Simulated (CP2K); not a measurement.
**SnSiH3OF at PM6**

Aim: the vertical singlet–triplet gap of SnSiH3OF at PM6, from 2 runs. 

The results are computed with CP2K 2026.2.

1 further run of the same task is left out (it didn't finish).

## Step 1: The system as given

SnSiH3OF has 7 atoms, charge 0, and is taken as a singlet. Geometry: a GFN2-xTB relaxation, a rough one for these elements and not checked as a minimum.

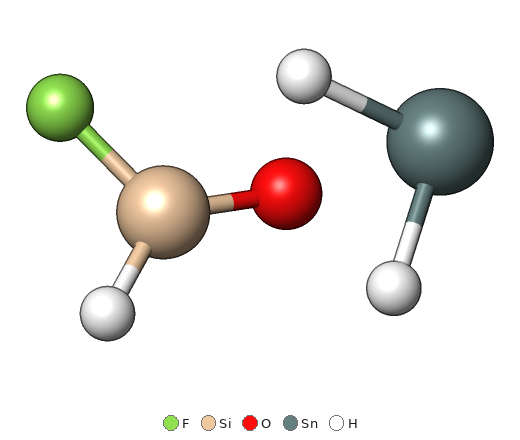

The structure, seen from a chosen angle (fluorine green, silicon light orange, oxygen red, tin teal, hydrogen white).

## Step 2: Energy and forces at PM6

Contents of molecule.xyz:

```xyz
7

F      2.031900     0.218400     1.240400
Si     0.590420    -0.402180     0.999270
O     -0.644200     0.421040     1.274580
Sn    -1.501930     1.133680    -1.072680
H      0.813710    -1.765020     0.617780
H     -1.559010    -0.645060    -1.483390
H      0.269100     1.039130    -1.575960
```

Contents of gas.inp:

```
&GLOBAL
  PROJECT_NAME gas
  RUN_TYPE ENERGY_FORCE
  PRINT_LEVEL MEDIUM
&END GLOBAL

&FORCE_EVAL
  METHOD QS
  &DFT
    &QS
      METHOD PM6
      EPS_DEFAULT 1.0E-10
      &SE
        &COULOMB
          CUTOFF [angstrom] 50
          RC_RANGE [angstrom] 0
        &END COULOMB
        &EXCHANGE
          CUTOFF [angstrom] 50
          RC_RANGE [angstrom] 0
        &END EXCHANGE
      &END SE
    &END QS
    &POISSON
      PERIODIC NONE
      POISSON_SOLVER ANALYTIC
    &END POISSON
    &SCF
      SCF_GUESS ATOMIC
      EPS_SCF 1.0E-07
      MAX_SCF 30
      &OT
        MINIMIZER CG
        PRECONDITIONER FULL_ALL
      &END OT
      &OUTER_SCF
        EPS_SCF 1.0E-07
        MAX_SCF 5
      &END OUTER_SCF
    &END SCF
    &PRINT
      &MOMENTS
        PERIODIC F
        REFERENCE COM
        MAX_MOMENT 1
      &END MOMENTS
      &MO_CUBES
        NLUMO 1
        NHOMO -1
        WRITE_CUBE F
      &END MO_CUBES
      &HIRSHFELD OFF
      &END HIRSHFELD
    &END PRINT
  &END DFT
  &SUBSYS
    &CELL
      ABC 11.6 10.9 10.9
      PERIODIC NONE
    &END CELL
    &TOPOLOGY
      COORD_FILE_NAME molecule.xyz
      COORD_FILE_FORMAT XYZ
      &CENTER_COORDINATES
      &END CENTER_COORDINATES
    &END TOPOLOGY
  &END SUBSYS
  &PRINT
    &FORCES ON
    &END FORCES
  &END PRINT
&END FORCE_EVAL
```

On the command line:

```sh
$ OMP_NUM_THREADS=1 cp2k.psmp -i gas.inp -o gas.out
```

What it wrote:

```text
CP2K| version string:                                       CP2K version 2026.2
[...]
 GLOBAL| Method name                                                        CP2K
[...]
 GLOBAL| Run type                                                   ENERGY_FORCE
[...]
                             - Atoms:                                          7
[...]
                             - Spherical basis functions:                     24
[...]
 Number of electrons:                                                         24
[...]
     1 OT CG       0.15E+00    0.0     0.45412216       -30.5883944421 -3.06E+01
[...]
     4 OT CG       0.35E+00    0.0     0.00000007       -34.9127194695 -1.80E-12
  *** SCF run converged in     4 steps ***
  Core-core repulsion energy [eV]:                           1093.95975058592603
  Core Hamiltonian energy [eV]:                             -1575.89142203766278
  Two-electron integral energy [eV]:                         -936.18347901631876
  Electronic energy [eV]:                                   -2043.98316154582244
  Total energy [eV]:                                         -950.02341095989607
  Atomic reference energy [eV]:                               946.80441944829784
  Heat of formation [kcal/mol]:                               -74.23171360505195
[...]
 SE_DIPOLE| Moment [Debye]         -3.29247917       4.10117661       0.34768076
 SE_DIPOLE| Derivative [a.u.]       0.00000000       0.00000000       0.00000000
 *** WARNING in qs_scf_post_se.F:140 :: Printing of MO cube files not ***
 *** implemented for Semi-Empirical method.                           ***
 ENERGY| Total FORCE_EVAL ( QS ) energy [hartree]            -34.912719469465927
 FORCES| Atomic forces [hartree/bohr]
 FORCES|   Atom     x               y               z               |f|
 FORCES|      1 -1.12861035E-02 -1.59112728E-03 -2.18149781E-04   1.13997986E-02
 FORCES|      2  6.74229658E-03  2.89926425E-02 -1.14426392E-02   3.18899024E-02
 FORCES|      3  5.81878978E-03 -1.56083400E-02 -1.29509721E-02   2.10999117E-02
 FORCES|      4  4.45804804E-02 -4.61095301E-02 -3.75967018E-05   6.41366464E-02
 FORCES|      5 -1.46097800E-02  6.20168559E-04  1.09745430E-03   1.46640610E-02
 FORCES|      6 -5.08129964E-03  2.90331362E-02  8.94429155E-03   3.08016713E-02
 FORCES|      7 -2.61643836E-02  4.66305016E-03  1.46076120E-02   3.03265780E-02
 FORCES| Sum    -4.85722573E-17 -2.77555756E-17  6.93889390E-17
 FORCES| Total atomic force                                       8.91317060E-17
[...]
```

Wall time 0.62 s (1 thread of Arm Neoverse V1, shared host).

## Step 3: The triplet, same level

molecule.xyz is that of step 2.

Contents of gas.inp:

```
&global
   project gas
   run_type ENERGY_FORCE
   print_level MEDIUM
&end global

&force_eval
   method QS
   &dft
      multiplicity 3
      lsd T
      &qs
         method PM6
         eps_default 1.0E-10
         &se
            &coulomb
               cutoff [angstrom] 50
               rc_range [angstrom] 0
            &end coulomb
            &exchange
               cutoff [angstrom] 50
               rc_range [angstrom] 0
            &end exchange
         &end se
      &end qs
      &poisson
         periodic NONE
         poisson_solver ANALYTIC
      &end poisson
      &scf
         scf_guess ATOMIC
         eps_scf 1.0E-07
         max_scf 150
         &diagonalization
            algorithm STANDARD
         &end diagonalization
         &mixing
            method DIRECT_P_MIXING
            alpha 0.4
         &end mixing
      &end scf
      &print
         &moments
            periodic F
            reference COM
            max_moment 1
         &end moments
         &mo ON
            energies T
            occupation_numbers T
            ndigits 6
            &each
               qs_scf 0
            &end each
            add_last NUMERIC
         &end mo
         &hirshfeld OFF
         &end hirshfeld
      &end print
   &end dft
   &subsys
      &cell
         abc 11.6 10.9 10.9
         periodic NONE
      &end cell
      &topology
         coord_file_name molecule.xyz
         coord_file_format XYZ
         &center_coordinates
         &end center_coordinates
      &end topology
   &end subsys
   &print
      &forces ON
      &end forces
   &end print
&end force_eval
```

On the command line:

```sh
$ OMP_NUM_THREADS=1 cp2k.psmp -i gas.inp -o gas.out
```

What it wrote:

```text
CP2K| version string:                                       CP2K version 2026.2
[...]
 GLOBAL| Method name                                                        CP2K
[...]
 GLOBAL| Run type                                                   ENERGY_FORCE
[...]
                             - Atoms:                                          7
[...]
                             - Spherical basis functions:                     24
[...]
 Number of electrons:                                                         13
[...]
     1 P_Mix/Diag. 0.40E+00    0.0     0.47369623       -30.7824809925 -3.08E+01
[...]
    55 DIIS/Diag.  0.44E-07    0.0     0.00000010       -34.8543376699 -4.97E-14
  *** SCF run converged in    55 steps ***
  Core-core repulsion energy [eV]:                           1093.95975058592603
  Core Hamiltonian energy [eV]:                             -1578.02145910374588
  Two-electron integral energy [eV]:                         -928.74610576897624
  Electronic energy [eV]:                                   -2042.39451198823394
  Total energy [eV]:                                         -948.43476140230791
  Atomic reference energy [eV]:                               946.80441944829784
  Heat of formation [kcal/mol]:                               -37.59658159157100
[...]
 SE_DIPOLE| Moment [Debye]          3.38742879      -1.01805888       5.44382069
 SE_DIPOLE| Derivative [a.u.]       0.00000000       0.00000000       0.00000000
 ENERGY| Total FORCE_EVAL ( QS ) energy [hartree]            -34.854337669923176
 FORCES| Atomic forces [hartree/bohr]
 FORCES|   Atom     x               y               z               |f|
 FORCES|      1 -7.75632551E-03 -1.34469767E-03 -4.22958897E-04   7.88338072E-03
 FORCES|      2 -5.88572089E-03  3.48223718E-02 -1.16100251E-02   3.71756906E-02
 FORCES|      3 -2.84280730E-03 -8.84765147E-03 -2.48514276E-02   2.65321681E-02
 FORCES|      4  7.73221177E-02 -7.09176542E-02  1.97301300E-02   1.06758145E-01
 FORCES|      5 -1.03057400E-02 -4.79963158E-03  1.30815813E-03   1.14436016E-02
 FORCES|      6 -2.02004145E-02  2.90166084E-02  8.01871161E-03   3.62535521E-02
 FORCES|      7 -3.03311095E-02  2.20706548E-02  7.82741188E-03   3.83191647E-02
 FORCES| Sum     3.33066907E-16 -8.32667268E-17  2.63677968E-16
 FORCES| Total atomic force                                       4.32889112E-16
[...]
```

Run time: 0.39 s. Hardware: 1 thread of Arm Neoverse V1, shared host.

## Step 4: Results

At PM6:

| quantity | value |
| --- | --- |
| singlet: total energy | -34.91272 Eh |
| singlet: dipole moment | 5.27 D |
| singlet: heat of formation at this unrelaxed shape | -74.2 kcal/mol |
| singlet: largest force on an atom | 3.298 eV/Å |
| triplet: total energy | -34.85434 Eh |
| triplet: dipole moment | 6.49 D |
| triplet: HOMO energy (highest over α and β) | -6.27 eV |
| triplet: heat of formation at this unrelaxed shape | -37.6 kcal/mol |
| triplet: largest force on an atom | 5.490 eV/Å |
| vertical energy of the triplet above the singlet | 1.589 eV |

What this shows: At this shape the triplet lies 1.59 eV (153 kJ/mol) above the singlet. The largest force (singlet) is 3.30 eV/Å: the shape isn't a stationary point for this species at this level.
